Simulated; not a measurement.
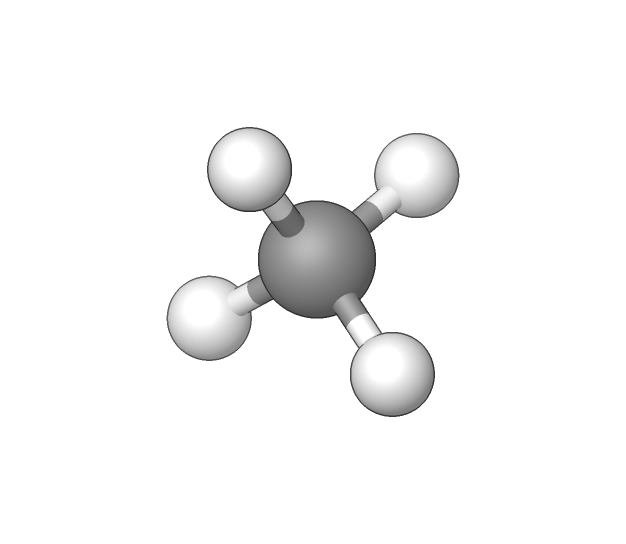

The picture shows a molecular structure as a ball-and-stick model. Every bond is drawn as one stick, whatever its order. Colours: carbon grey, hydrogen white.

The computed structure is the end point of a PBE0-D4/def2-TZVP optimisation.

Question: Which formula does it have?

Answer: CH₄, 5 atoms: 1 carbon and 4 hydrogen.

Question: How many atoms are distinct by symmetry?

Answer: 2: 1 C, 4 H.

Question: What is the point group of this geometry?

Answer: Td.

Question: How many bonds of each kind are drawn?

Answer: 4 C–H. Sticks follow a distance rule.

The parts below concern this one geometry. Atoms keep their numbers from picture to picture.

**Shape**

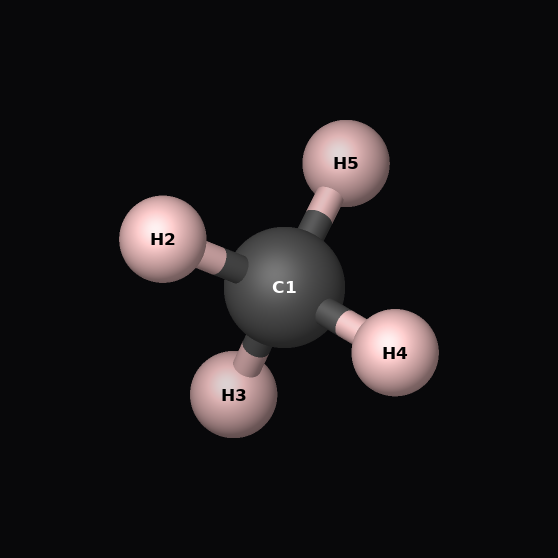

The atoms are numbered.

Estimate the angles H2–C1–H3.

```json
{"angle": "H2–C1–H3", "degrees": "109.5"}
```

**Electronic properties**

Level of theory: RHF-CCSD(T), frozen core/def2-TZVPP.

Question: Estimate the T1 diagnostic.

Answer: 0.007.

**Charges**

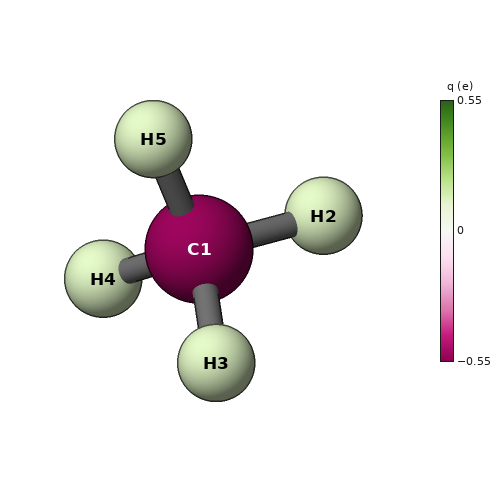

Atoms are coloured by their Mulliken charges. Method: RKS PBE0-D4/def2-TZVP.

List the Mulliken charges.

```tsv
atom	value (e)
C1	−0.53
H2	0.13
H3	0.13
H4	0.13
H5	0.13
```

**Thermal motion**

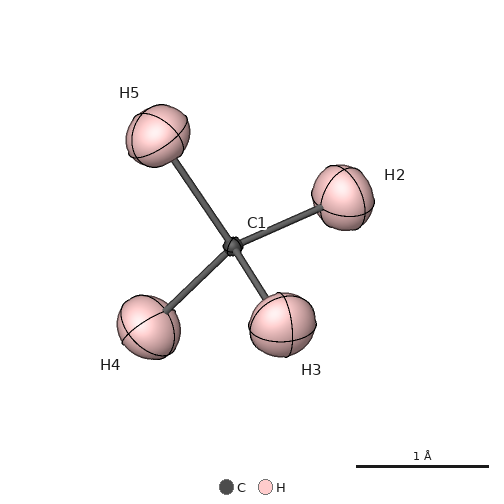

Displacement ellipsoids at the 50 % level, enlarged 2 times, from the internal vibrations of the free molecule (harmonic, no overall translation or rotation; no half-axis is drawn under 0.075 Å). Vibrations computed with RKS PBE0-D4/def2-TZVP. Temperature: 600 K.

Question: Which atom has the largest mean-square displacement?

Answer: H2, H3, H4, H5, with U_eq = 0.0064 Å².

Give the displacement parameters, one line for each set of equivalent atoms.

```csv
atom,U_eq (Å²),rms amplitudes (Å)
C1,0.00022,"0.015, 0.015, 0.015"
"H2, H3, H4, H5",0.0064,"0.071, 0.084, 0.084"
```

Mulliken values depend strongly on the basis set and can even reverse the polarity of a bond.

Wall-clock times with 5 atoms in the input: CCSD(T)/def2-TZVPP, 0.35 s; PBE0-D4/def2-TZVP relaxation, 0.45 s; PBE0-D4/def2-TZVP vibrational analysis, 1.4 s. They ran on 4 threads of Intel Xeon 6975P-C. Launch command: `dft run in.yaml --threads 4 --pin off --events-out ev --progress --plain --max-ram 9574MiB`. This isn't a like-for-like benchmark. The hosts were shared, and the program was a development build.
